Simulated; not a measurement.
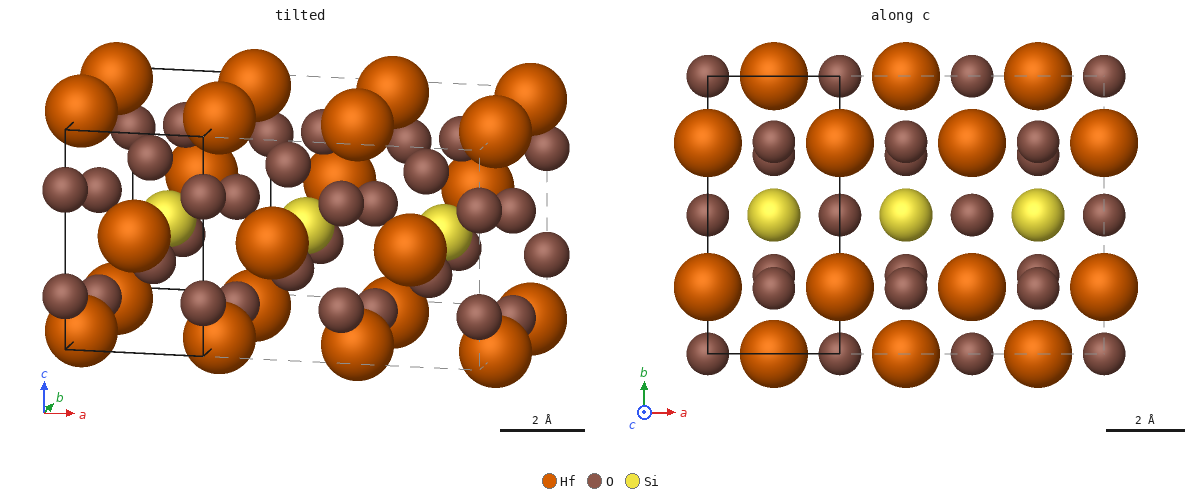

The image is a spheres-only drawing of a crystal, viewed slightly off an axis and along the c axis. A 3×1×1 array of cells is drawn; the conventional unit cell has the solid edges.

Hf3SiO8, space group Pmm2 (No. 25), a = 3.39 Å, b = 7.13 Å, c = 5.38 Å, α = 90.00°, β = 90.00°, γ = 90.00°.

Calculation details: unnamed code, difference of finished runs, DFT, HSE06, plane waves, PAW; E_cut = 420 eV.

What is the electronic character?

An insulator at this level, with a gap of 4.59 eV.

Source of the structure: a structure type filled with these elements by a generator (whether the compound takes this form wasn't checked). Earlier steps of the study may have refined or changed the cell and positions. It was run through an electronic-structure code as a DFT input.
